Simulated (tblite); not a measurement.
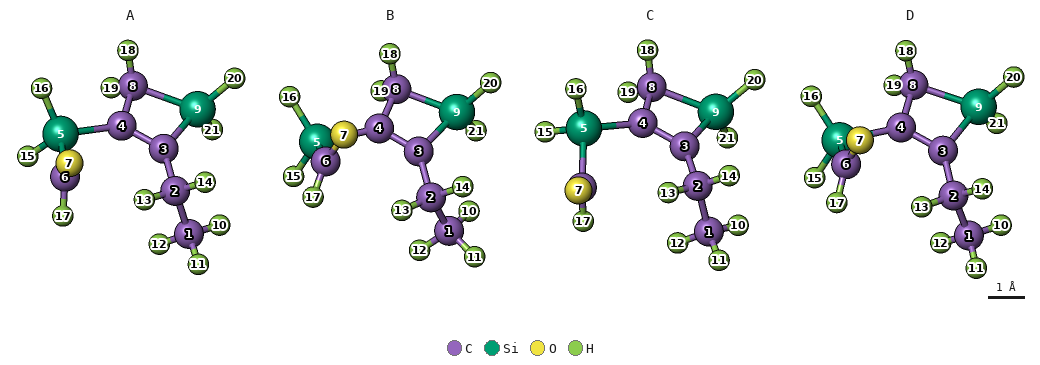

4 geometries from one relaxation of C6H12OSi2, in shuffled order. A ball-and-stick model, seen at a tilt.

The calculation used tblite, GFN2-xTB geometry optimisation, gas phase. 

> Order the frames from highest to lowest energy.

B, D, A, C. They are steps 0, 62, 122, 178, at +1.087 eV, +0.041 eV, +0.022 eV relative to the last. After 178 geometry steps the energy has fallen by 1.087 eV. The largest move after the best rigid fit is that of O7, 1.72 Å. By element the largest moves are O 1.72 Å, H 1.53 Å, C 0.89 Å, Si 0.50 Å. Some distances before and after: C8–Si9 1.807 → 1.923 Å, C3–Si9 1.808 → 1.897 Å, Si5–C6 1.849 → 1.916 Å, C3–C4 1.283 → 1.348 Å. Among the angles between lasting bonds that change: C6–Si5–H15 114.3° → 105.5°, Si9–C8–H19 110.1° → 117.5°, Si5–C4–C8 130.1° → 123.3°. Among other motions, torsion angles change about Si5–C6 by about 55°, C4–Si5 by about 50°, C1–C2 by about 20°.

Run time: the GFN2-xTB geometry optimisation behind this (21 atoms in its input) needed 3 s of wall time on one thread of Arm Neoverse N1, with a peak memory of 0.18 GiB. The host was shared with other jobs.
